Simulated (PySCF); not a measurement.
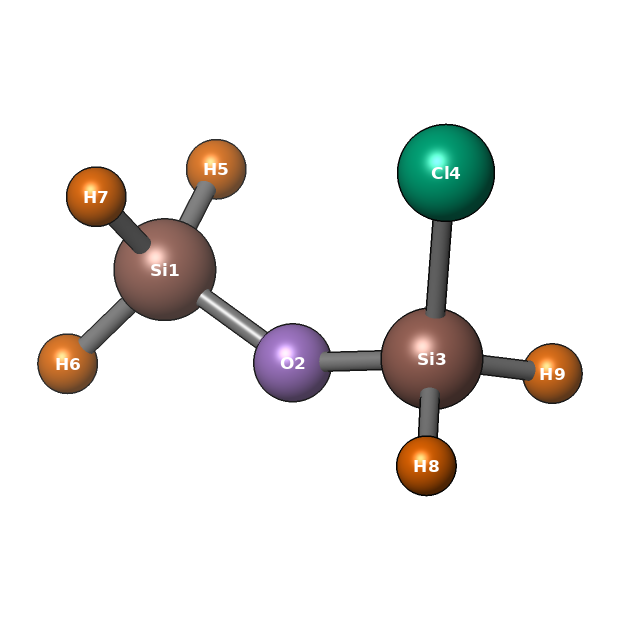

The computed structure is the end point of a PBE0-D3(BJ)/def2-SVP optimisation. No frequency run is at hand to confirm it as a minimum. Method: delta-SCF UKS B3LYP, pcX-2 on the ionised atom, pcseg-1 elsewhere, spin-free X2C (PySCF 2.14.0).

Give the core-electron binding energies (to vacuum; p and d levels without spin–orbit splitting) of Si1 1s, Si1 2p, O2 1s, Si3 1s, Si3 2p, Cl4 1s, Cl4 2p.

| atom | level | binding energy (eV) |
| --- | --- | --- |
| Si1 | 1s | 1846.5 |
| Si1 | 2p | 108.1 |
| O2 | 1s | 538.1 |
| Si3 | 1s | 1847.2 |
| Si3 | 2p | 108.7 |
| Cl4 | 1s | 2826.3 |
| Cl4 | 2p | 206.2 |

Timing: the PySCF run behind this (9 atoms in its input) took 32 s on one thread of Arm Neoverse V1, with a peak memory of 0.49 GiB. The host was shared, so the time is rough.
